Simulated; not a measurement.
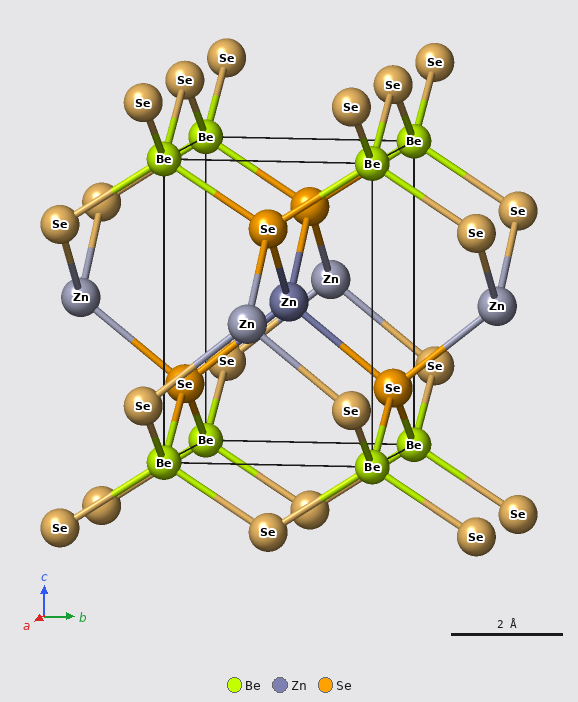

**Figure 1.** The structure as given in the input (ball-and-stick view of the cell of the calculation, seen slightly off an axis; neighbours outside the cell are drawn fainter). Near neighbours in the crystal (not all of them lie inside the picture): Be has 4 Se at 2.28 Å; Zn has 4 Se at 2.45 Å; Se has 2 Be at 2.28 Å and 2 Zn at 2.45 Å.

# Geometry relaxation, with input and output: BeZnSe2

The run: geometry relaxation of BeZnSe2 (4 atoms in the cell). Method and program: DFT PBE, scalar-relativistic, plane waves, PAW, no spin polarisation.

The structure was made by a generator, so it may or may not be a known phase.

### Input
```yaml
crystal:
  lattice:
    - [3.8371965733, 0.0, 0.0]
    - [0.0, 3.8371965733, 0.0]
    - [0.0, 0.0, 5.5159166851]
  atoms:
    - { symbol: Be, position: [0.0, 0.0, 0.0] }
    - { symbol: Zn, position: [0.5, 0.5, 0.5] }
    - { symbol: Se, position: [0.0, 0.5, 0.7771639151] }
    - { symbol: Se, position: [0.5, 0.0, 0.2228360849] }
basis:
  ecutwfc: 420
kpoints:
  mp_grid: { grid: [8, 8, 6] }
hamiltonian:
  xc: pbe
scf:
  occupations: { method: fixed }
output:
  forces: true
  stress: true
  eigenvalues: true
relax:
  adjacent_minimum: "off"
  f_tol: 0.001
  max_steps: 60
  cell: { stress_tol: 0.01 }
```

Command:
```bash
dft run input.yaml --threads 1 --pin off --max-ram 2560MiB --backend cpu --events-out ev --progress --plain --runs-dir out
```

### Log
```
Engine: dft, x86_64-unknown-linux-gnu
Pseudopotentials: kind: paw
Pseudopotential: Be, paw, valence charge 2, recommended cutoff 420 eV (normal), Be.paw
Pseudopotential: Zn, paw, valence charge 12, recommended cutoff 420 eV (normal), Zn.paw
Pseudopotential: Se, paw, valence charge 16, recommended cutoff 420 eV (normal), Se.paw
Functional definition: PBE
  parameter kappa = 0.804
  parameter beta = 0.06672455060314922
  exchange = pbe_x(kappa = kappa, mu = beta*pi^2/3)
  correlation = pbe_c(beta = beta)
Crystal: 4 atoms, lattice volume = 81.217 Å³
Basis set: ecut = 420 eV, 1595 PW (Γ), exchange–correlation on 54×54×80 points (8 copies of the dense FFT grid, shifted against one another)
Bands: 28, of which v1, the nominal top of the filled ones, is band 23 counted from 1 (22 counted from 0)
Symmetry: 8 space group operations
Space group: P-4m2 (ITA 115), of the structure as read, at distance tolerance 4.3e-5 Å
k-points: 60 of 384 (time reversal used)
Non-local potential: Be, projectors of the file, l = 0: 2, l = 1: 2, l = 2: 1
Non-local potential: Zn, projectors of the file, l = 0: 2, l = 1: 2, l = 2: 3, l = 3: 1
Non-local potential: Se, projectors of the file, l = 0: 2, l = 1: 2, l = 2: 3, l = 3: 1
PAW form: soft (Blöchl's): semilocal exchange-correlation on the pseudo side does not see the compensation charge
PAW one-centre angular grid: Be, 110 points (default); XC on 64 Gauss nodes
PAW one-centre angular grid: Zn, 590 points (default); XC on 64 Gauss nodes
PAW one-centre angular grid: Se, 590 points (default); XC on 64 Gauss nodes
Initial density: superposition of atomic densities (neutral atoms: chi_scale 0, normalization atom), corrected by the library's trained network
Initial wavefunctions: pseudopotential atomic-orbital guess
Functional: x = pbe(κ = 0.804, μ = 0.2195149727645171), c = pbe(β = 0.06672455060314922)
SCF iter   1: F=—  HF=-14352.853295 eV  |F-HF|=—  |Δ(HF+E_count)|=         —  Δρ=7.89e-4  dr2=1.03e-3  ethr=1.77e-3  ⟨swp⟩=4.7  Hψ=6543  notcnv=0  defer=150
preconditioner: auto → Resta (q_TF=auto, 2.482 Å⁻¹)  ε∞=4.8  [insulator: Δε(μ)=2.264 eV  Ē_g=10.756 eV  n_scr=20 (ndim 8)  ℏωp=21.0 eV  f_vac=0.058  ε∞_Penn≈4.8]
SCF iter   2: F=—  HF=-14352.853056 eV  |F-HF|=—  |Δ(HF+E_count)|=   2.39e-4  Δρ=5.24e-4  dr2=3.76e-4  ethr=2.24e-6  ⟨swp⟩=2.0  Hψ=3439  notcnv=0  defer=180
SCF iter   3: F=—  HF=-14352.853028 eV  |F-HF|=—  |Δ(HF+E_count)|=   2.80e-5  Δρ=2.39e-4  dr2=6.14e-5  ethr=8.16e-7  ⟨swp⟩=2.0  Hψ=2501  notcnv=0  defer=180
SCF iter   4: F=—  HF=-14352.852998 eV  |F-HF|=—  |Δ(HF+E_count)|=   3.02e-5  Δρ=1.10e-4  dr2=9.90e-6  ethr=1.33e-7  ⟨swp⟩=2.2  Hψ=2942  notcnv=0  defer=101
SCF iter   5: F=—  HF=-14352.852998 eV  |F-HF|=—  |Δ(HF+E_count)|=   1.71e-7  Δρ=5.35e-5  dr2=3.00e-6  ethr=2.15e-8  ⟨swp⟩=2.0  Hψ=2280  notcnv=0  defer=99
SCF iter   6: F=—  HF=-14352.852998 eV  |F-HF|=—  |Δ(HF+E_count)|=   3.31e-7  Δρ=2.11e-5  dr2=7.55e-7  ethr=6.53e-9  ⟨swp⟩=2.0  Hψ=3000  notcnv=0  defer=134
SCF iter   7: F=-14352.852998 eV  HF=-14352.852998 eV  |F-HF|=3.77e-8  |Δ(HF+E_count)|=   2.50e-7  Δρ=7.97e-6  dr2=9.84e-8  ethr=2.17e-10  ⟨swp⟩=8.6  Hψ=9207  notcnv=0
SCF 1 converged in 7 iterations: F = -14352.852998 eV  dr2 = 9.84e-8
  greatest PAW one-centre occupation: 1.000 electrons in one spin orbital (limit 2), on the Se atom at site 3 (counted from 0), in its partial waves of l = 2
relax step   1: F+E_penalty+E_count = -14352.85299843 eV  Δ(F+E_penalty+E_count) = +0.000e0 eV  max|allowed force component| = 5.458e-4 eV/Å  Δτ_max = 0.0000 Å  P = +0.005 GPa  Ω = 81.217 Å³  (7 SCF iters, dr2 threshold 1.00e-7 eV, accepted)
Initial density: handed on by an earlier stage of this run
Initial wavefunctions: pseudopotential atomic-orbital guess (no wavefunctions were taken with the density)
iter 1 solved again at ethr=3.14e-7 eV; its pass at ethr=3.10e-3 eV (dr2=1.44e-4 eV) is discarded
SCF iter   1: F=—  HF=-14352.853029 eV  |F-HF|=—  |Δ(HF+E_count)|=         —  Δρ=8.03e-6  dr2=9.77e-8  ethr=3.14e-7  ⟨swp⟩=2.7  Hψ=10377  notcnv=0  defer=173
eigensolver tolerance schedule: the retry pair's looser diagonalisation over-reported the residual by 1476.02 of it (diagonalisation noise at 0.18 of the residual, at the tolerance the schedule requests for it); recorded, not acted on — ethr = c·dr2/N_el stays at c = 1.0e-1
preconditioner: auto → Resta (q_TF=auto, 2.482 Å⁻¹)  ε∞=4.8  [insulator: Δε(μ)=2.272 eV  Ē_g=10.754 eV  n_scr=20 (ndim 8)  ℏωp=21.0 eV  f_vac=0.059  ε∞_Penn≈4.8]
SCF iter   2: F=—  HF=-14352.852998 eV  |F-HF|=—  |Δ(HF+E_count)|=   3.03e-5  Δρ=5.44e-6  dr2=4.75e-8  ethr=2.12e-10  ⟨swp⟩=2.1  Hψ=3005  notcnv=0  defer=136
SCF iter   3: F=—  HF=-14352.852998 eV  |F-HF|=—  |Δ(HF+E_count)|=   3.45e-8  Δρ=2.62e-6  dr2=1.08e-8  ethr=1.03e-10  ⟨swp⟩=2.0  Hψ=2107  notcnv=0  defer=136
SCF iter   4: F=—  HF=-14352.852998 eV  |F-HF|=—  |Δ(HF+E_count)|=   9.49e-9  Δρ=1.20e-6  dr2=6.55e-10  ethr=2.35e-11  ⟨swp⟩=2.5  Hψ=2911  notcnv=0  defer=136
SCF iter   5: F=—  HF=-14352.852998 eV  |F-HF|=—  |Δ(HF+E_count)|=  7.09e-11  Δρ=4.62e-7  dr2=1.73e-10  ethr=1.42e-12  ⟨swp⟩=2.0  Hψ=2280  notcnv=0  defer=136
SCF iter   6: F=—  HF=-14352.852998 eV  |F-HF|=—  |Δ(HF+E_count)|=  1.27e-11  Δρ=1.48e-7  dr2=1.88e-11  ethr=1.00e-12  ⟨swp⟩=2.0  Hψ=2060  notcnv=0  defer=136
SCF iter   7: F=—  HF=-14352.852998 eV  |F-HF|=—  |Δ(HF+E_count)|=  1.09e-11  Δρ=4.28e-8  dr2=1.67e-12  ethr=1.00e-12  ⟨swp⟩=1.0  Hψ=1620  notcnv=0  defer=136
SCF iter   8: F=-14352.852998 eV  HF=-14352.852998 eV  |F-HF|=1.82e-12  |Δ(HF+E_count)|=  3.64e-12  Δρ=8.55e-9  dr2=6.24e-14  ethr=1.00e-12  ⟨swp⟩=9.8  Hψ=9233  notcnv=0
SCF 2 converged in 8 iterations: F = -14352.852998 eV  dr2 = 6.24e-14
  greatest PAW one-centre occupation: 1.000 electrons in one spin orbital (limit 2), on the Se atom at site 2 (counted from 0), in its partial waves of l = 2
relax step   2: F+E_penalty+E_count = -14352.85299847 eV  Δ(F+E_penalty+E_count) = -3.303e-8 eV  max|allowed force component| = 5.529e-4 eV/Å  Δτ_max = 0.0000 Å  P = +0.005 GPa  Ω = 81.217 Å³  stress off target by 7.81e-3 GPa  SCF on the basis re-selected at this cell (its energy is not comparable with the rows above)  (8 SCF iters)
```

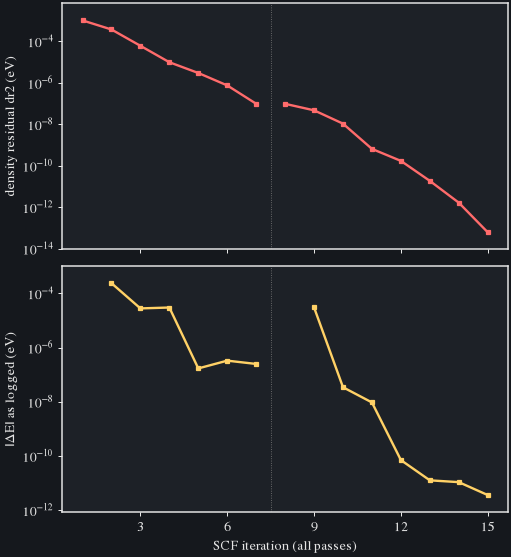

**Figure 2.** Convergence of the self-consistent field: density residual dr2 and size of the energy change against the SCF iteration. The dotted lines part the SCF passes of the relaxation: geometry steps, rejected trials and re-solves on a re-selected basis. The passes take 7 and 8 iterations.

```
basis re-selected at this cell: Δ(F+E_penalty+E_count) = -3.303e-8 eV, ΔP = +0.000 GPa vs the last step (what re-selecting the basis moved, of the pressure what is left beyond the Pulay correction that the steps carried, after the strain that the cell walked since its last selection, with what the two solves' SCF thresholds leave and, on support functions, any second-order correction that the steps lacked; it is no measure of the basis error at this ecutwfc). This SCF's stress stands 7.81e-3 GPa from its target on what of the cell is left free (relax.cell.stress_tol is 1.00e-2 GPa) and its largest allowed force component is 5.53e-4 eV/Å (relax.f_tol is 1.00e-3 eV/Å): within both
SCF converged after 8 iterations
Free energy (F): -14352.852998 eV
Harris-Foulkes:  -14352.852998 eV  (|F-HF|=1.82e-12)
Internal energy: -14352.852998 eV  (E = F + TS)
E sigma→0 (E₀):  -14352.852998 eV
Fermi energy:    6.710036 eV
--- Per-component energies (eV) ---
  E_band       = -773.060172
  E_kinetic    = 387.698017
  E_local      = -7022.494521  (includes V_loc(G=0)·N_el)
  E_nonlocal   = -573.674150
  E_hartree    = 3331.877901
  E_xc         = -364.996869
  E_vxc        = -268.710464  (∫ρ·V_xc dr)
  E_paw        = -5709.677861  (= ΣΔE_a)
  E_vpaw       = 40.366682  (= ΣTr[D̂ρ^β])
  E_aug_tail   = -0.001539  (compensation charges beyond the density's cutoff)
  E_ewald      = -4401.583977
  E_smearing   = -0.000000  (= −TS)
  E_closure    = -0.000000  (closes the sum)
  Σ components = -14352.852998   (vs F -14352.852998, Δ=0.00e0)
--- Forces (eV/Å), atoms counted from 1 ---
  atom   1  Be     0.00000000     0.00000000     0.00000000
  atom   2  Zn     0.00000000     0.00000000     0.00000000
  atom   3  Se    -0.00000000     0.00000000     0.00055291
  atom   4  Se    -0.00000000     0.00000000    -0.00055291
  max |Σ_I F_I| component: 7.63e-17 eV/Å
--- Stress (GPa, compression-positive) ---
        0.004229       0.000000      -0.000000
        0.000000       0.004229       0.000000
       -0.000000       0.000000       0.007806
  P = ⅓ Tr σ = 0.0054 GPa (0.054 kbar)
--- Band table (eV; the first three rows and the last of 60) ---
  k-point 0: bands = ["-40.1287", "-40.1287", "-40.1276", "-40.1276", "-40.1261", "-40.1258", "-40.1232", "-40.1230", "-40.1184", "-40.1179", "-6.7615", "-5.4051", "0.3258", "0.3258", "0.3724", "0.4249", "0.5794", "1.7638", "4.1620", "4.1620", "6.3861", "6.7100", "6.7100", "8.9817", "9.5281", "10.5881", "12.0881", "12.0881"]
  k-point 1: bands = ["-40.1287", "-40.1287", "-40.1276", "-40.1276", "-40.1261", "-40.1258", "-40.1232", "-40.1230", "-40.1184", "-40.1179", "-6.6937", "-5.5113", "0.3077", "0.3203", "0.3203", "0.4479", "0.5794", "2.0216", "4.2623", "4.2623", "5.8177", "6.4968", "6.4968", "9.3989", "9.8475", "10.7219", "11.9305", "12.4337"]
  k-point 2: bands = ["-40.1286", "-40.1286", "-40.1276", "-40.1276", "-40.1261", "-40.1258", "-40.1232", "-40.1230", "-40.1183", "-40.1180", "-6.5080", "-5.7711", "0.2361", "0.3095", "0.3095", "0.4603", "0.5795", "2.6580", "4.5210", "4.5210", "4.8096", "6.0386", "6.0386", "9.7735", "10.7889", "11.0655", "11.5320", "13.2915"]
  k-point 59: bands = ["-40.1289", "-40.1283", "-40.1282", "-40.1274", "-40.1256", "-40.1256", "-40.1223", "-40.1223", "-40.1184", "-40.1184", "-5.4174", "-5.4174", "0.3582", "0.4752", "0.4864", "0.6015", "0.6015", "2.0460", "2.3805", "3.2853", "3.6195", "3.8008", "3.8008", "12.3525", "12.3525", "12.3712", "13.3854", "13.3854"]
--- Relaxed structure (1 steps of the walk, 1 accepted, 1 SCFs on fresh bases) ---
  F+E_penalty+E_count = -14352.85299847 eV   max|allowed force component| = 5.529e-4 eV/Å   (the final SCF, on the basis selected at the relaxed cell)
  cell:  # Å, volume = 81.2168 Å³
    - [3.8371965733, 0.0, 0.0]
    - [0.0, 3.8371965733, 0.0]
    - [0.0, 0.0, 5.5159166851]
  atoms:
    - { symbol: Be, position: [0.0, 0.0, 0.0] }
    - { symbol: Zn, position: [0.5, 0.5, 0.5] }
    - { symbol: Se, position: [0.0, 0.5, 0.7771639151] }
    - { symbol: Se, position: [0.5, 0.0, 0.2228360849] }
```

### Trajectory as extended XYZ (Å, eV, eV/Å), 2 frames, from step=1 to step=2
```
4
Lattice="3.8372 0.0000 0.0000 0.0000 3.8372 0.0000 0.0000 0.0000 5.5159" Properties=species:S:1:pos:R:3:forces:R:3 step=1 energy=-14352.85300 pressure_GPa=0.01
Be    0.0000    0.0000    0.0000    0.0000   0.0000   0.0000
Zn    1.9186    1.9186    2.7580    0.0000   0.0000   0.0000
Se    0.0000    1.9186    4.2868    0.0000   0.0000   0.0005
Se    1.9186    0.0000    1.2291    0.0000   0.0000  -0.0005
4
Lattice="3.8372 0.0000 0.0000 0.0000 3.8372 0.0000 0.0000 0.0000 5.5159" Properties=species:S:1:pos:R:3:forces:R:3 step=2 energy=-14352.85300 pressure_GPa=0.01
Be    0.0000    0.0000    0.0000    0.0000   0.0000   0.0000
Zn    1.9186    1.9186    2.7580    0.0000   0.0000   0.0000
Se    0.0000    1.9186    4.2868    0.0000   0.0000   0.0006
Se    1.9186    0.0000    1.2291    0.0000   0.0000  -0.0006
```

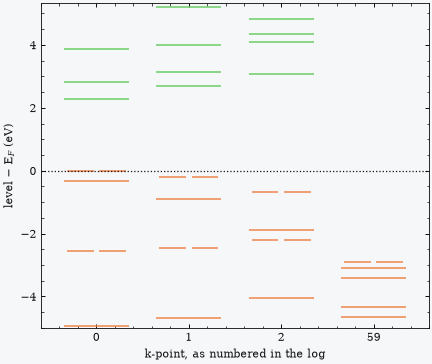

**Figure 3.** Kohn–Sham levels near the Fermi level (dotted) at the few k-points that the log prints; levels within 0.02 eV of each other stand side by side. Among these points the highest filled and lowest empty levels are 2.27 eV apart, which is the gap on the mesh.

### Key numbers

```tsv
quantity	value
outcome	converged
space group (tolerance 0.01 Å)	P-4m2 (115)
electrons treated	46
free energy	−14352.8530 eV
Fermi energy	6.710 eV
gap on the k-point mesh	2.27 eV
pressure	0.01 GPa
final volume	81.22 Å³
largest force (length of the vector) at the end	0.001 eV/Å
final cell	a = 3.837 Å, b = 3.837 Å, c = 5.516 Å, α = 90.00°, β = 90.00°, γ = 90.00°
hardware	1 thread of AMD EPYC (Zen 3), 64 GiB of memory available, shared host
wall time	35 s
peak memory	0.45 GiB
```
